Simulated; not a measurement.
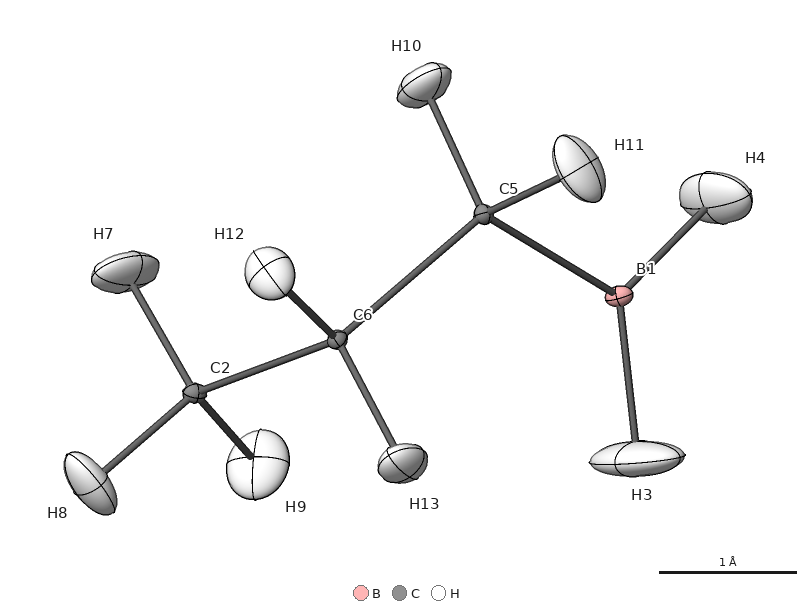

Displacement ellipsoids at the 50 % level, from the internal vibrations of the free molecule (harmonic, no overall translation or rotation; no half-axis is drawn under 0.075 Å). Vibrations computed with RKS PBE0-D4/def2-TZVP. Temperature: 100 K.

List U_eq and the three principal root-mean-square amplitudes for each kind of atom.

| atom | U_eq (Å²) | rms amplitudes (Å) |
| --- | --- | --- |
| B1 | 0.0023 | 0.028, 0.038, 0.068 |
| C2 | 0.0017 | 0.025, 0.033, 0.059 |
| H3 | 0.0363 | 0.082, 0.153, 0.281 |
| H4 | 0.0267 | 0.090, 0.136, 0.231 |
| C5 | 0.0017 | 0.031, 0.038, 0.051 |
| C6 | 0.0014 | 0.031, 0.036, 0.045 |
| H7 | 0.0210 | 0.076, 0.130, 0.201 |
| H8 | 0.0186 | 0.085, 0.126, 0.180 |
| H9 | 0.0211 | 0.081, 0.152, 0.184 |
| H10 | 0.0174 | 0.080, 0.123, 0.175 |
| H11 | 0.0182 | 0.086, 0.126, 0.177 |
| H12 | 0.0138 | 0.082, 0.116, 0.146 |
| H13 | 0.0147 | 0.079, 0.117, 0.155 |

Timing: the PBE0-D4/def2-TZVP vibrational analysis behind this (13 atoms in its input) took 2.1 min (wall time) on 4 threads (processor not recorded). The program was a development build.
